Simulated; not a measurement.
# Atoms in TlBrO₃

TlBrO₃, trigonal, space group R3m (No. 160), a = 6.063 Å and c = 8.171 Å. This is the relaxed structure, by PBEsol.

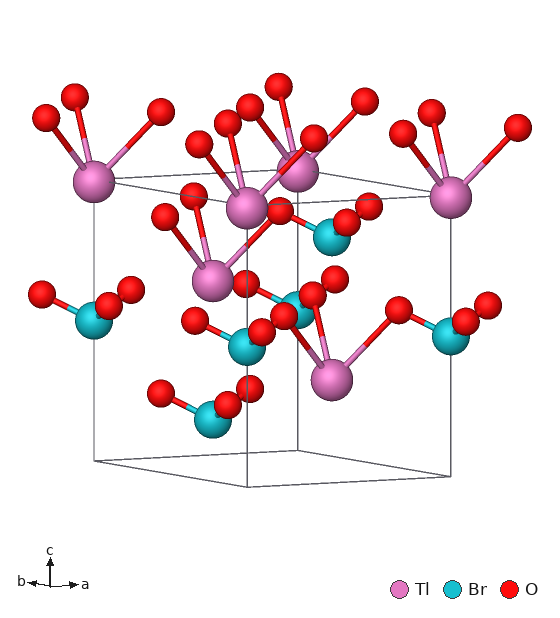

Thin lines mark the conventional cell. Atoms beyond the cell are drawn where they complete the neighbours of those inside.

Each Tl has three O neighbours, 2.89 Å away. Each Br has three O neighbours, 1.68 Å away. Each O is bound to one Br and one Tl. The bonds drawn link the atoms into layers; none run from one layer to the next.

The conventional cell holds 3 formula units in 260.1 Å³, which makes a density of 6.36 g/cm³. The structure was constructed for the calculation and doesn't come from an experiment.

The run (cell relaxation, PBEsol, TlBrO3, 5 atoms, k-mesh 6×6×6, cutoff 1142.9 eV) took 14 s on 8 threads of Intel Xeon Platinum 8488C (Sapphire Rapids), shared host.
